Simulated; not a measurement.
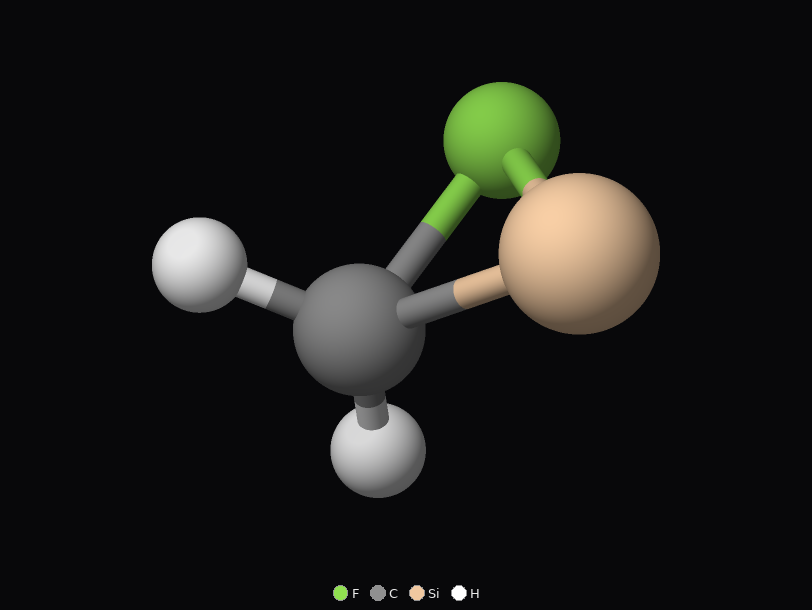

The species has charge +1 and is a spin singlet. The geometry was computed by an optimisation with PBE0-D4/def2-TZVP. No frequency run is at hand to confirm it as a minimum. Level of theory: RKS PBE0-D4/def2-TZVPP.

What is the HOMO energy (Kohn–Sham orbital)?

−14.60 eV.

What is the HOMO–LUMO gap?

5.45 eV.

The PBE0-D4/def2-TZVPP run behind this (5 atoms in its input) took 1.1 s on 2 threads of Arm Neoverse V1. The host was shared, and the program was a development build.
